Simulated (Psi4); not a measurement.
Excited-state calculation of PH₃S

System: PH₃S, SMILES [PH3]=S.
Method: CIS/def2-TZVP, RHF (Psi4 1.11).

The geometry comes from this level: GFN2-xTB.

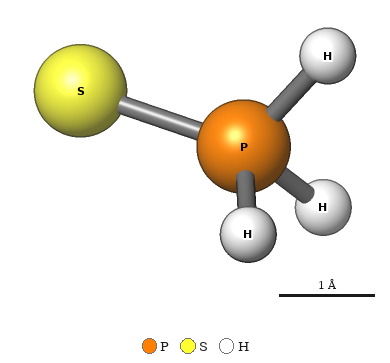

*The structure (ball-and-stick view, seen at a tilt).*

Bond lengths as drawn: H–P 1.39 Å and P–S 1.91 Å.

Summary:

| quantity | value |
| --- | --- |
| outcome | converged |
| total energy | −740.040511 hartree |
| basis functions | 92 |
| HOMO of the SCF reference | −9.58 eV |
| LUMO of the SCF reference | 3.16 eV |
| lowest excitation | 6.47 eV |
| hardware | 1 thread of AMD EPYC (Zen 5), 16 GiB of memory available, shared host |
| wall time | 2.9 s |
| peak memory | 0.34 GiB |

Input file (input.inp):
```python
memory 1.6 GB

molecule system {
  0 1
  P      0.007920    -0.006600     0.007660
  S      1.261690    -0.941140     1.111260
  H     -1.166840     0.461930     0.594540
  H     -0.532470    -0.676580    -1.089190
  H      0.429710     1.162380    -0.624270
  symmetry c1
}

set {
  basis     def2-TZVP
  reference rhf
  puream    true
  scf_type  pk
  save_jk   true
}

from psi4.driver.procrouting.response.scf_response import tdscf_excitations
e_tot, wfn = energy('scf', return_wfn=True)
states = tdscf_excitations(wfn, states=2, tda=True)
print_variables()
```

Launched with:
```bash
psi4 -i input.inp -o input.out -n 1
```

What the program printed:
```
Psi4 1.11 release

   => Loading Basis Set <=

    Name: DEF2-TZVP
    Role: ORBITAL
    Keyword: BASIS

         ---------------------------------------------------------
                                   SCF
                              RHF Reference
                        1 Threads,   1525 MiB Core
         ---------------------------------------------------------

  ==> Geometry <==

    Molecular point group: c1
    Full point group: C1

    Geometry (in Angstrom), charge = 0, multiplicity = 1:

       Center              X                  Y                   Z               Mass
    ------------   -----------------  -----------------  -----------------  -----------------
         P           -0.587881609039     0.438144331055    -0.517415495768    30.973761998420
         S            0.665888390961    -0.496395668945     0.586184504232    31.972071174400
         H           -1.762641609039     0.906674331055     0.069464504232     1.007825032230
         H           -1.128271609039    -0.231835668945    -1.614265495768     1.007825032230
         H           -0.166091609039     1.607124331055    -1.149345495768     1.007825032230

  Running in c1 symmetry.

  Rotational constants: A =      3.69450  B =      0.24941  C =      0.24939 [cm^-1]
  Rotational constants: A = 110758.43741  B =   7477.19208  C =   7476.50502 [MHz]
  Nuclear repulsion =   93.089271308523081

  Charge       = 0
  Multiplicity = 1
  Electrons    = 34
  Nalpha       = 17
  Nbeta        = 17

  ==> Algorithm <==

  SCF Algorithm Type is PK.
  DIIS enabled.
  MOM disabled.
  Fractional occupation disabled.
  Guess Type is SAD.
  Energy threshold   = 1.00e-06
  Density threshold  = 1.00e-06
  Integral threshold = 1.00e-12

  ==> Primary Basis <==

  Basis Set: DEF2-TZVP
    Blend: DEF2-TZVP
    Number of shells: 38
    Number of basis functions: 92
    Number of Cartesian functions: 102
    Spherical Harmonics?: true
    Max angular momentum: 3

  ==> Integral Setup <==

  Using in-core PK algorithm.
   Calculation information:
      Number of atoms:                   5
      Number of AO shells:              38
      Number of primitives:             72
      Number of atomic orbitals:       102
      Number of basis functions:        92

      Integral cutoff                 1.00e-12
      Number of threads:                 1

  Performing in-core PK
  Using 18305562 doubles for integral storage.
  We computed 258579 shell quartets total.
  Whereas there are 274911 unique shell quartets.

  ==> DiskJK: Disk-Based J/K Matrices <==

    J tasked:                  Yes
    K tasked:                  Yes
    wK tasked:                  No
    Memory [MiB]:             1144
    Schwarz Cutoff:          1E-12

  Minimum eigenvalue in the overlap matrix is 2.3288585999E-03.
  Reciprocal condition number of the overlap matrix is 4.5217067011E-04.
    Using symmetric orthogonalization.

  ==> Pre-Iterations <==

  SCF Guess: Superposition of Atomic Densities via on-the-fly atomic UHF (no occupation information).

   -------------------------
    Irrep   Nso     Nmo
   -------------------------
     A         92      92
   -------------------------
    Total      92      92
   -------------------------

  ==> Iterations <==

                        Total Energy        Delta E     RMS |[F,P]|

   @RHF iter SAD:  -739.90771246768793   -7.39908e+02   0.00000e+00
   @RHF iter   1:  -739.96360845922982   -5.58960e-02   3.88750e-03 ADIIS/DIIS
   @RHF iter   2:  -740.02548065678275   -6.18722e-02   1.76223e-03 ADIIS/DIIS
   @RHF iter   3:  -740.03920457262655   -1.37239e-02   3.87443e-04 ADIIS/DIIS
   @RHF iter   4:  -740.04037701240964   -1.17244e-03   1.11993e-04 ADIIS/DIIS
   @RHF iter   5:  -740.04050642268282   -1.29410e-04   2.28976e-05 DIIS
   @RHF iter   6:  -740.04051054713159   -4.12445e-06   4.90448e-06 DIIS
   @RHF iter   7:  -740.04051076103531   -2.13904e-07   1.04695e-06 DIIS
   @RHF iter   8:  -740.04051077498480   -1.39495e-08   2.14881e-07 DIIS
  Energy and wave function converged.

  ==> Post-Iterations <==

    Orbital Energies [Eh]
    ---------------------

    Doubly Occupied:

       1A    -91.904036     2A    -80.029409     3A     -8.911069
       4A     -7.568592     5A     -6.592677     6A     -6.590471
       7A     -6.590471     8A     -5.464581     9A     -5.464577
      10A     -5.463878    11A     -1.004412    12A     -0.822909
      13A     -0.596415    14A     -0.596116    15A     -0.500660
      16A     -0.352029    17A     -0.351999

    Virtual:

      18A      0.115973    19A      0.141671    20A      0.148953
      21A      0.149197    22A      0.271567    23A      0.271584
      24A      0.305110    25A      0.356658    26A      0.356691
      27A      0.372443    28A      0.436719    29A      0.436849
      30A      0.487519    31A      0.511336    32A      0.511551
      33A      0.568955    34A      0.569172    35A      0.610083
      36A      0.743496    37A      0.772349    38A      0.772542
      39A      0.854304    40A      0.854624    41A      0.881852
      42A      1.088650    43A      1.321661    44A      1.383005
      45A      1.383013    46A      1.406075    47A      1.406125
      48A      1.454258    49A      1.543454    50A      1.543789
      51A      1.604354    52A      1.643545    53A      1.735541
      54A      1.735642    55A      1.812910    56A      1.813060
      57A      1.839117    58A      1.839149    59A      1.888053
      60A      1.888118    61A      1.910094    62A      1.977527
      63A      1.995669    64A      2.054407    65A      2.055110
      66A      2.089113    67A      2.160829    68A      2.160895
      69A      2.191153    70A      2.191995    71A      2.224633
      72A      2.319024    73A      2.389651    74A      2.390479
      75A      2.512545    76A      2.697673    77A      2.731842
      78A      2.732398    79A      2.928375    80A      2.929859
      81A      2.960666    82A      3.072767    83A      3.073298
      84A      3.142391    85A      7.901220    86A      7.901508
      87A      8.103233    88A      9.609903    89A      9.609971
      90A      9.955268    91A     15.380548    92A     19.175884

    Final Occupation by Irrep:
              A
    DOCC [    17 ]
    NA   [    17 ]
    NB   [    17 ]

  @RHF Final Energy:  -740.04051077498480

   => Energetics <=

    Nuclear Repulsion Energy =             93.0892713085230810
    One-Electron Energy =               -1208.6509891841710669
    Two-Electron Energy =                 375.5212071006632186
    Total Energy =                       -740.0405107749846820

Computation Completed

Properties will be evaluated at   0.000000,   0.000000,   0.000000 [a0]

Properties computed using the SCF density matrix

 Multipole Moments:

 ------------------------------------------------------------------------------------
     Multipole            Electronic (a.u.)      Nuclear  (a.u.)        Total (a.u.)
 ------------------------------------------------------------------------------------

 L = 1.  Multiply by 2.5417464519 to convert [e a0] to [Debye]
 Dipole X            :          1.2701961           -2.3073834           -1.0371873
 Dipole Y            :         -0.9504883            1.7230471            0.7725588
 Dipole Z            :          1.1216676           -2.0341520           -0.9124843
 Magnitude           :                                                    1.5827925

 ------------------------------------------------------------------------------------

	total time  =          1 seconds =       0.02 minutes

******************************************************************************************
**********                               WARNING                                **********
**********       The names of excited state variables changed between 1.5       **********
**********     and 1.6. For a quick solution, remove the symmetry specifier     **********
**********   from the variable name. For full details, see 'Notes on Psivars'   **********
**********                        in the documentation.                         **********
******************************************************************************************

         ---------------------------------------------------------
                         TDSCF excitation energies
         ---------------------------------------------------------

  ==> Options <==

     Residual threshold  : 1.0000e-04
     Initial guess       : denominators
     Reference           : RHF
     Solver type         : TDA (Davidson)

  ==> Requested Excitations <==

      2 singlet states with A symmetry

  ==> Seeking the lowest 2 singlet states with A symmetry

                         Generalized Davidson Solver

  ==> Options <==

    Max number of iterations        = 60
    Eigenvector tolerance           = 1.0000e-04
    Max number of expansion vectors = 400

  => Iterations <=
                           Max[D[value]]     Max[|R|]   # vectors
  DavidsonSolver iter   1:   2.61495e-01  8.89368e-02      8
  DavidsonSolver iter   2:   2.13711e-02  3.25201e-02     10
  DavidsonSolver iter   3:   1.93842e-03  1.69764e-02     12
  DavidsonSolver iter   4:   1.66263e-04  4.07200e-03     14
  DavidsonSolver iter   5:   1.18698e-05  1.31570e-03     16
  DavidsonSolver iter   6:   8.15551e-07  2.17841e-04     18
  DavidsonSolver iter   7:   4.90657e-08  9.88317e-05     20      Converged

******************************************************************************************
**********                               WARNING                                **********
**********  Length-gauge rotatory strengths are **NOT** gauge-origin invariant  **********
******************************************************************************************

                                    Excitation Energy         Total Energy        Oscillator Strength             Rotatory Strength
     #   Sym: GS->ES (Trans)        au              eV              au          au (length)    au (velocity)    au (length)    au (velocity)
    ---- -------------------- --------------- --------------- --------------- --------------- --------------- --------------- ---------------
     1        A->A (1 A)       0.23795         6.47488        -739.80256       0.0252          0.0483         -0.0000         -0.0000
     2        A->A (1 A)       0.23801         6.47649        -739.80250       0.0253          0.0485          0.0000          0.0000

Contributing excitations
Only contributions with abs(coeff) > 1.00e-01 will be printed:

Excited State    1 (1 A):   0.23795 au   191.49 nm f = 0.0252
  Sums of squares: Xssq =  1.000000e+00
     17a  ->  18a    -0.672713 (45.254%)
     17a  ->  19a     0.657978 (43.293%)
     17a  ->  24a    -0.228125 ( 5.204%)
     17a  ->  27a    -0.170776 ( 2.916%)

Excited State    2 (1 A):   0.23801 au   191.44 nm f = 0.0253
  Sums of squares: Xssq =  1.000000e+00
     16a  ->  18a     0.672599 (45.239%)
     16a  ->  19a    -0.658143 (43.315%)
     16a  ->  24a     0.228271 ( 5.211%)
     16a  ->  27a     0.170856 ( 2.919%)

******************************************************************************************
**********                               WARNING                                **********
**********       The names of excited state variables changed between 1.5       **********
**********     and 1.6. For a quick solution, remove the symmetry specifier     **********
**********   from the variable name. For full details, see 'Notes on Psivars'   **********
**********                        in the documentation.                         **********
******************************************************************************************

  Variable Map:
  ----------------------------------------------------------------------------
  "CURRENT ENERGY"           =>    -740.040510774985
  "CURRENT REFERENCE ENERGY" =>    -740.040510774985
  "DD SOLVATION ENERGY"      =>       0.000000000000
  "HF KINETIC ENERGY"        =>     740.114136423939
  "HF POTENTIAL ENERGY"      =>   -1480.154647198924
  "HF TOTAL ENERGY"          =>    -740.040510774985
  "HF VIRIAL RATIO"          =>       1.999900521223
  "NUCLEAR REPULSION ENERGY" =>      93.089271308523
  "ONE-ELECTRON ENERGY"      =>   -1208.650989184171
  "PCM POLARIZATION ENERGY"  =>       0.000000000000
  "PE ENERGY"                =>       0.000000000000
  "SCF ITERATION ENERGY"     =>    -740.040510774985
  "SCF ITERATIONS"           =>       8.000000000000
  "SCF TOTAL ENERGY"         =>    -740.040510774985
  "TWO-ELECTRON ENERGY"      =>     375.521207100663

  Array Variable Map:
  ----------------------------------------------------------------------------
  "CURRENT DIPOLE"           =>      -1.037187296286 ... -0.912484331887 1 by 3
  "SCF DIPOLE"               =>      -1.037187296286 ... -0.912484331887 1 by 3
  "SCF TOTAL ENERGIES"       =>    -739.907712467688 ... -740.040510774985 1 by 9

    Psi4 run time: 0:00:02.28
```

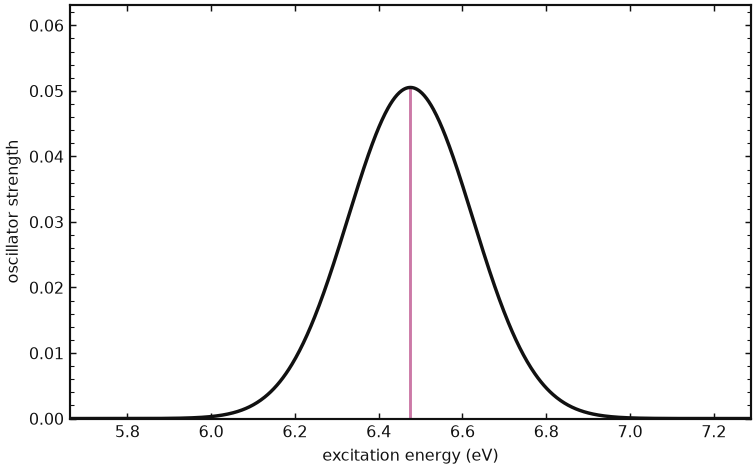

*Computed excitations as sticks (degenerate states added up, dark ones marked on the axis), with a Gaussian envelope of 0.35 eV full width at half maximum, scaled to the tallest.*

Of the 2 states the lowest lies at 6.48 eV (f = 0.025); the strongest line is at 6.48 eV, or 191 nm (f = 0.051, summed over 2 states that lie within 0.004 eV).

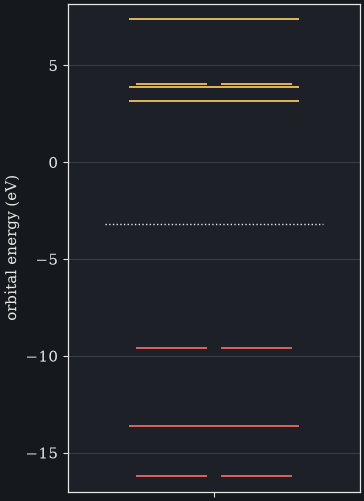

*Orbital energies near the frontier (SCF reference); the dotted line parts filled from empty levels, and levels within 0.02 eV of each other stand side by side.*

Highest filled −9.58 eV, lowest empty 3.16 eV, 12.74 eV apart.
